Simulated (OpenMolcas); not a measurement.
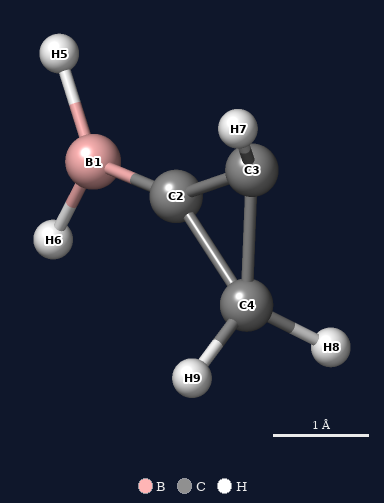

Fig. 1: The structure as given in the input (ball-and-stick view, seen at a tilt; atoms are numbered from 1 in the order of the input).

Single-point calculation, with input and output: C$_{3}$H$_{5}$B (charge −1) (part 1 of 2)

System: C$_{3}$H$_{5}$B, charge −1, multiplicity 2, SMILES B[C-]1[CH]C1.
Method: HF/ANO-XS-VDZ, UHF (OpenMolcas 26.06).

The geometry comes from this level: GFN2-xTB.

## The program's output
```
--- Start Module: gateway ---

                                              &GATEWAY

                       available to each process: 1.9 GB of memory, 1 thread

++    Symmetry information:
      ---------------------

                    Character Table for C1

                             E
                    a        1  x, y, xy, Rz, z, xz, Ry, yz, Rx, I
--

++    Basis set information:
      ----------------------

      Basis set label: B.ANO-XS...3S2P.

      Electronic valence basis set:
      ------------------
      Associated Effective Charge   5.000000 au
      Associated Actual Charge      5.000000 au
      Nuclear Model: Finite nucleus - Gaussian distribution
        Gaussian exponent, Xi/bohr**(-2):  7.11787E+08

      Shell  nPrim  nBasis  Cartesian Spherical Contaminant
         s       8       3        X
         p       4       2        X

      Basis set label: C.ANO-XS...3S2P.

      Electronic valence basis set:
      ------------------
      Associated Effective Charge   6.000000 au
      Associated Actual Charge      6.000000 au
      Nuclear Model: Finite nucleus - Gaussian distribution
        Gaussian exponent, Xi/bohr**(-2):  6.80775E+08

      Shell  nPrim  nBasis  Cartesian Spherical Contaminant
         s       8       3        X
         p       4       2        X

      Basis set label: H.ANO-XS...2S.

      Electronic valence basis set:
      ------------------
      Associated Effective Charge   1.000000 au
      Associated Actual Charge      1.000000 au
      Nuclear Model: Finite nucleus - Gaussian distribution
        Gaussian exponent, Xi/bohr**(-2):  2.12482E+09

      Shell  nPrim  nBasis  Cartesian Spherical Contaminant
         s       4       2        X
--

++    Molecular structure info:
      -------------------------

                    ************************************************
                    **** Cartesian Coordinates / bohr, angstrom ****
                    ************************************************

     Center  Label                x              y              z                     x              y              z
        1      B1              -1.930979       2.359966       0.668585             -1.021830       1.248840       0.353800
        2      C2              -0.068295       0.494674      -0.152312             -0.036140       0.261770      -0.080600
        3      C3               2.062976      -0.282363      -1.455240              1.091680      -0.149420      -0.770080
        4      C4               0.588895      -2.280408      -0.130240              0.311630      -1.206740      -0.068920
        5      H5              -1.725641       4.566655       0.136514             -0.913170       2.416570       0.072240
        6      H6              -3.735894       1.791612       1.944831             -1.976950       0.948080       1.029160
        7      H7               4.059321       0.154882      -1.404879              2.148100       0.081960      -0.743430
        8      H8              -0.489363      -3.651801      -1.257386             -0.258960      -1.932450      -0.665380
        9      H9               1.238980      -3.153216       1.650147              0.655640      -1.668610       0.873220

                    ***************************************
                    *    InterNuclear Distances / bohr    *
                    ***************************************

               1 B1            2 C2            3 C3            4 C4            5 H5            6 H6
    1 B1       0.000000
    2 C2       2.760938        0.000000
    3 C3       5.238722        2.616051        0.000000
    4 C4       5.340501        2.851923        2.814378        0.000000
    5 H5       2.279198        4.405820        6.356122        7.232601        0.000000
    6 H6       2.282443        4.419428        7.034824        6.292143        3.874532        0.000000
    7 H7       6.711582        4.326845        2.044287        4.427098        7.436762        8.640880
    8 H8       6.475258        4.311814        4.231631        2.076974        8.427002        7.101049
    9 H9       6.434848        4.273748        4.308619        2.086667        8.406930        7.020508

               7 H7            8 H8            9 H9
    7 H7       0.000000
    8 H8       5.933222        0.000000
    9 H9       5.313287        3.418992        0.000000

                    *******************************************
                    *    InterNuclear Distances / angstrom    *
                    *******************************************

               1 B1            2 C2            3 C3            4 C4            5 H5            6 H6
    1 B1       0.000000
    2 C2       1.461025        0.000000
    3 C3       2.772212        1.384355        0.000000
    4 C4       2.826072        1.509173        1.489305        0.000000
    5 H5       1.206100        2.331460        3.363515        3.827328        0.000000
    6 H6       1.207817        2.338660        3.722669        3.329659        2.050314        0.000000
    7 H7       3.551616        2.289668        1.081790        2.342719        3.935365        4.572557
    8 H8       3.426559        2.281714        2.239283        1.099087        4.459378        3.757713
    9 H9       3.405175        2.261570        2.280023        1.104217        4.448756        3.715093

               7 H7            8 H8            9 H9
    7 H7       0.000000
    8 H8       3.139726        0.000000
    9 H9       2.811670        1.809253        0.000000

                    **************************************
                    *    Valence Bond Angles / degree    *
                    **************************************
                          Atom centers                 Phi
                      2 C2       1 B1       5 H5       121.60
                      2 C2       1 B1       6 H6       122.11
                      5 H5       1 B1       6 H6       116.29
                      1 B1       2 C2       3 C3       153.95
                      1 B1       2 C2       4 C4       144.15
                      3 C3       2 C2       4 C4        61.78
                      2 C2       3 C3       4 C4        63.24
                      2 C2       3 C3       7 H7       136.04
                      4 C4       3 C3       7 H7       130.67
                      2 C2       4 C4       3 C3        54.99
                      2 C2       4 C4       8 H8       121.24
                      2 C2       4 C4       9 H9       119.04
                      3 C3       4 C4       8 H8       119.02
                      3 C3       4 C4       9 H9       122.38
                      8 H8       4 C4       9 H9       110.40

           ***************************************************************
           *              Valence Dihedral Angles / degree               *
           ***************************************************************
                    Atom centers                       Phi1     Phi2     Theta
           3 C3       2 C2       1 B1       5 H5        153.95   121.60    -4.82
           3 C3       2 C2       1 B1       6 H6        153.95   122.11   176.32
           4 C4       2 C2       1 B1       5 H5        144.15   121.60  -177.82
           4 C4       2 C2       1 B1       6 H6        144.15   122.11     3.32
           1 B1       2 C2       3 C3       4 C4        153.95    63.24  -175.35
           1 B1       2 C2       3 C3       7 H7        153.95   136.04    62.74
           4 C4       2 C2       3 C3       7 H7         61.78   136.04  -121.91
           1 B1       2 C2       4 C4       3 C3        144.15    54.99   176.52
           1 B1       2 C2       4 C4       8 H8        144.15   121.24    70.98
           1 B1       2 C2       4 C4       9 H9        144.15   119.04   -72.45
           3 C3       2 C2       4 C4       8 H8         61.78   121.24  -105.54
           3 C3       2 C2       4 C4       9 H9         61.78   119.04   111.03
           2 C2       3 C3       4 C4       8 H8         63.24   119.02   109.60
           2 C2       3 C3       4 C4       9 H9         63.24   122.38  -104.93
           7 H7       3 C3       4 C4       8 H8        130.67   119.02  -121.38
           7 H7       3 C3       4 C4       9 H9        130.67   122.38    24.09
           2 C2       4 C4       3 C3       7 H7         54.99   130.67   129.01
--

            Nuclear Potential Energy             93.08919103 au

--- Stop Module: gateway /rc=_RC_ALL_IS_WELL_ ---

--- Start Module: seward ---

                                              &SEWARD

                       available to each process: 1.9 GB of memory, 1 thread

               SEWARD will generate:
                  Multipole Moment integrals up to order  2
                  Kinetic Energy integrals
                  Nuclear Attraction integrals (finite nuclei - Gaussian type)
                  One-Electron Hamiltonian integrals
                  Velocity integrals
                  Orbital angular momentum around (  0.1746   0.0167  -0.2385 )
                  Velocity quadrupole around (  0.1746   0.0167  -0.2385 )
                  RI decomposed two-electron repulsion integrals stored Cholesky style
                   - acCD auxiliary basis
                   - CD Threshold:   1.00E-04

                   Integrals are discarded if absolute value <: 1.00E-14
                   Integral cutoff threshold is set to       <: 1.00E-16

            Nuclear Potential Energy             93.08919103 au

      Basis set specifications :
      Symmetry species         a
      Basis functions           46

--- Stop Module: seward /rc=_RC_ALL_IS_WELL_ ---
--- Module seward spent 1 second ---

--- Start Module: scf ---

                                                &SCF

                       available to each process: 1.9 GB of memory, 1 thread

++    Input section:
      --------------

      Header of the integral files:

      Cartesian coordinates in angstrom:
      -----------------------------------------------------
      No.  Label        X            Y            Z
      -----------------------------------------------------
       1   B1        -1.02183000   1.24884000   0.35380000
       2   C2        -0.03614000   0.26177000  -0.08060000
       3   C3         1.09168000  -0.14942000  -0.77008000
       4   C4         0.31163000  -1.20674000  -0.06892000
       5   H5        -0.91317000   2.41657000   0.07224000
       6   H6        -1.97695000   0.94808000   1.02916000
       7   H7         2.14810000   0.08196000  -0.74343000
       8   H8        -0.25896000  -1.93245000  -0.66538000
       9   H9         0.65564000  -1.66861000   0.87322000
      -----------------------------------------------------
      Nuclear repulsion energy =   93.08919103
--

++    Orbital specifications:
      -----------------------

      Symmetry species               1
                                     a
      Frozen orbitals                0
      Start temperature = 0.500
      End temperature   = 0.010
      Temperature Factor= 0.460
      Deleted orbitals               0
      Total number of orbitals      46
      Number of basis functions     46
--

      Molecular charge                          -1.000

++    Optimization specifications:
      ----------------------------

      SCF Algorithm: LK-RI/DF USCF
      LK screening threshold:                     4.50E-02
      Local-Exchange (LK) algorithm.
       - the density matrix is decomposed
      The actual AO density is used
      Number of density matrices in core                 5
      Maximum number of NDDO SCF iterations            400
      Maximum number of HF SCF iterations              400
      Threshold for SCF energy change             1.00E-09
      Threshold for density matrix                1.00E-04
      Threshold for Fock matrix                   1.50E-04
      Threshold for linear dependence             1.00E-09
      Threshold at which DIIS is turned on        1.50E-01
      Maximum depth in the DIIS procedure                5
      Maximum depth in the BFGS Hessian update          30
      Threshold at which QNR/C2DIIS is turned on  7.50E-02
      Threshold for Norm(delta) (QNR/C2DIIS)      1.00E-03
      All orbitals punched on: UHFORB
--

      Input vectors read from INPORB
      Orbital file label: *Guess orbitals
      Start orbitals are scrambled in order to introduce symmetry breaking

++ Convergence information
                               UHF SCF        iterations: Energy and convergence statistics

Iter     Tot. SCF        One-elec.       Two-elec.     Energy      Max Dij or  Max Fij      DNorm      TNorm      AccCon     Time
         Energy          Energy          Energy        Change      Delta Norm                                                in Sec.
   1  -133.927070726  -374.161977818   147.145716065   0.00E+00    3.06E-01*   1.30E+00*    1.24E+01   7.15E+01   None         0.
   2  -131.114025763  -356.574217854   132.371001064   2.81E+00*   1.06E-01*   4.29E-01*    7.34E+01   6.83E+01   EDIIS        0.
   3  -139.834687468  -374.105979424   141.182100930  -8.72E+00*   1.91E-01*   9.92E-02*    8.73E+00   7.03E+01   EDIIS        0.
   4  -140.798383854  -380.627322815   146.739747935  -9.64E-01*   3.42E-01*   1.23E-01*    7.27E+00   7.16E+01   EDIIS        0.
   5  -140.955869670  -378.127615644   144.082554946  -1.57E-01*   2.07E-01*   8.21E-02*    7.57E+00   7.11E+01   EDIIS        0.
   6  -140.982684670  -379.291934910   145.220059213  -2.68E-02*   7.53E-02*   4.98E-02*    7.43E+00   7.13E+01   EDIIS        0.
   7  -140.995574290  -378.782261742   144.697496425  -1.29E-02*   7.53E-02*   3.36E-02*    7.48E+00   7.12E+01   EDIIS        0.
   8  -140.998575575  -379.013612834   144.925846232  -3.00E-03*   2.95E-02*   1.74E-02*    7.45E+00   7.13E+01   EDIIS        0.

       Fermi aufbau procedure completed!
      nOcc(alpha)=   15
      nOcc(beta) =   14
```

The OpenMolcas run behind this (9 atoms in its input) took 4.8 s of wall time on one thread of AMD EPYC 7R43 (Zen 3). Launch command: `pymolcas step1.inp > step1.log`. The host was shared, so the time is rough.
